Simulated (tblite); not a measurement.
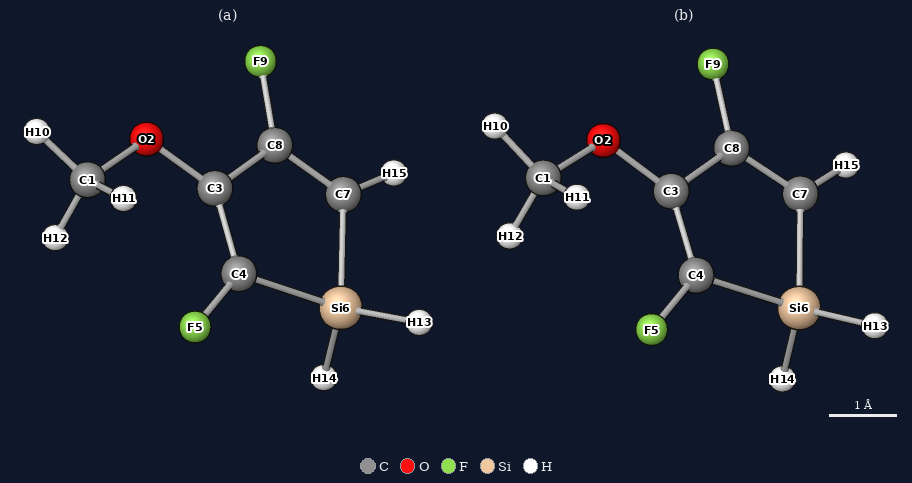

The structure of C$_{5}$H$_{6}$F$_{2}$OSi before (left) and after (right) a relaxation, at one scale.

A ball-and-stick model, seen at a tilt.

Level of theory: GFN2-xTB geometry optimisation, gas phase (tblite 0.8.0). 

Question: Describe what moved and what it gained.

Answer: The atom that moves furthest after the best rigid fit is H15 (0.13 Å). Largest moves by element: H 0.13 Å, F 0.09 Å, C 0.05 Å, Si 0.04 Å, O 0.02 Å. Near-neighbour distances that change, for instance: C4–F5 1.330 → 1.361 Å, Si6–H13 1.484 → 1.460 Å, C3–C4 1.366 → 1.347 Å, C7–C8 1.349 → 1.332 Å. Among the angles between lasting bonds that change: Si6–C7–H15 123.4° → 129.9°, C8–C7–H15 126.6° → 121.7°, C3–C8–F9 120.8° → 116.8°. After 29 geometry steps the energy has fallen by 2.59 kcal/mol.

Cost: the GFN2-xTB geometry optimisation behind this (15 atoms in its input) needed 0.21 s of wall time on one thread of Arm Neoverse V1, with a peak memory of 0.18 GiB. The host was shared, so the time is rough.
